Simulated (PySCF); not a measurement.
# C7H13NOSi: open-shell or spin-flip excitations

Programs: PySCF 2.14.0, with routines of our own; each step states its level. All values are computed. Atoms count from 0.

## Step 1: The system as given

23 atoms, charge 0, multiplicity 1; geometry from: GFN2-xTB.

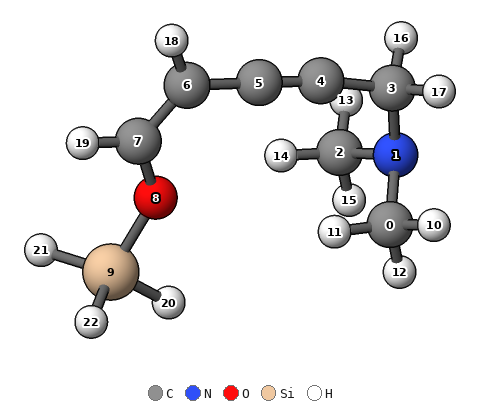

The starting geometry (carbon grey, nitrogen blue, oxygen red, silicon light orange, hydrogen white).

## Step 2: Open-shell or spin-flip excitations: collinear spin-flip TDA CAM-B3LYP/def2-SVP

What the job is given:

```
{"job": {"kind": "uabs", "xc": "CAM-B3LYP", "basis": "def2-SVP", "nstates": 8, "spin_flip": true, "ref_mult": 3}, "charge": 0, "multiplicity": 1}
C     -0.940493     1.750817    -1.223555
N     -2.020552     1.228685    -0.410898
C     -2.233922    -0.181349    -0.667371
C     -1.824033     1.504988     1.007286
C     -0.635645     0.871775     1.558571
C      0.371512     0.284999     1.862256
C      1.550329    -0.405169     2.204325
C      2.231665    -1.119476     1.303665
O      1.827673    -1.216075     0.023586
Si     2.405290    -1.979635    -1.287941
H     -0.825039     2.816145    -1.025417
H      0.019068     1.248243    -1.031852
H     -1.200097     1.618794    -2.273618
H     -3.067166    -0.534428    -0.060331
H     -1.348242    -0.794285    -0.444046
H     -2.491295    -0.309156    -1.718529
H     -2.710364     1.152909     1.547318
H     -1.754660     2.591319     1.135011
H      1.894961    -0.345051     3.225536
H      3.137170    -1.651905     1.569394
H      1.393032    -1.576770    -2.248698
H      2.463467    -3.425514    -1.058121
H      3.752590    -1.502879    -1.610647
```

Level: collinear spin-flip TDA CAM-B3LYP/def2-SVP, vertical, gas phase, core orbitals frozen in the response.

Launch:

```sh
$ OMP_NUM_THREADS=1 python excited_run.py task.json out
```

The driver reads the jobs from task.json and runs them one after another.

**Question.** How long does this first job take on 1 thread of Intel Xeon Platinum 8259CL at 2.50GHz, shared host, and how much memory does it need?

About 80 s, with a peak of 0.83 GiB.
